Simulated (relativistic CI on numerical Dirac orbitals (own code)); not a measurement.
# Relativistic CI calculation for Re⁶⁺

Re⁶⁺. Computed at this level: Dirac-Coulomb-Breit CI, KLI orbitals optimised for each configuration, model QED (radiative potential, 1s self-energy scaled to tabulated hydrogen-like ionisation energies), valence Slater integrals scaled by 0.9, multiplet model of photoemission in the sudden approximation in a parametric crystal field (relativistic CI on numerical Dirac orbitals, in-house).

### Input file
```
atom Re  Z=75  charge=6  electrons=69
nucleus A=187  rms_radius_fm=5.3698
hamiltonian dirac-coulomb  breit=on  qed=on  c_scale=1
orbitals kli  potential=per-configuration
slater_scale 0.9
correlation none
mixing on
configurations
  [Xe] 4f14 5d
  [Kr] 4d10 4f14 5s2 5p5 5d
end
photoemission 5p T=80 lorentz=1.05 gauss=0.6
crystal_field Oh 10Dq=10000
```

The program writes its results to a structured record and prints no log; tables and figures of this report are taken from that record.

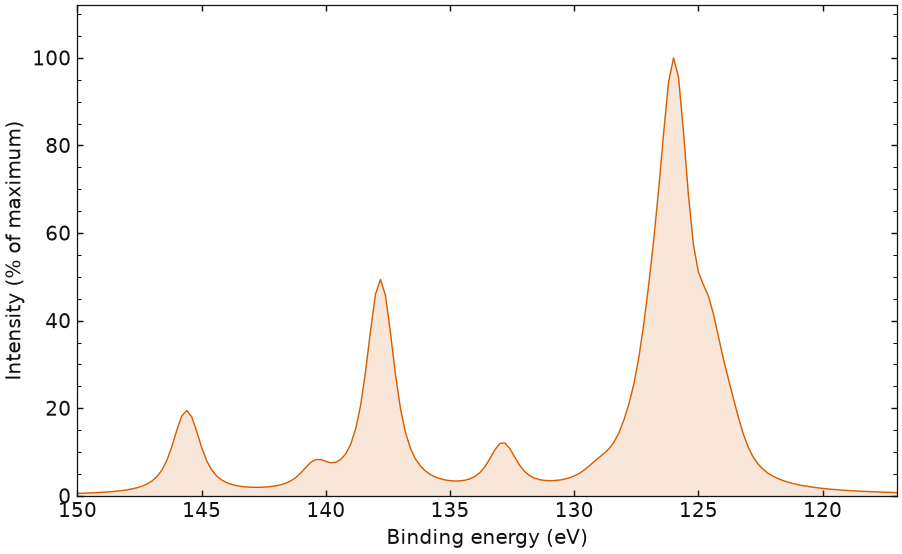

5p photoemission of Re⁶⁺, [Xe] 4f¹⁴ 5d, in a field of Oh symmetry with 10Dq = 10,000 cm⁻¹. Multiplet model: relativistic Dirac–Coulomb–Breit theory, one configuration a step, Slater integrals scaled by 0.9, 80 K, Voigt broadening (Lorentzian 1.05 eV, Gaussian 0.6 eV full widths), computed with a radial Dirac CI code. The main maxima lie at 126.0 eV (100), 132.9 eV (12), 137.8 eV (49), 140.3 eV (8) and 145.6 eV (19), heights in % of the largest; the centroid is at 130.5 eV. The ground state has S = 0.50.

### Results in brief

```tsv
quantity	value
outcome	converged
hardware	1 CPU thread, shared host
```

### Notes

Caveats: free-ion energies without screening by ligands, so binding energies differ from solids by tens of eV.
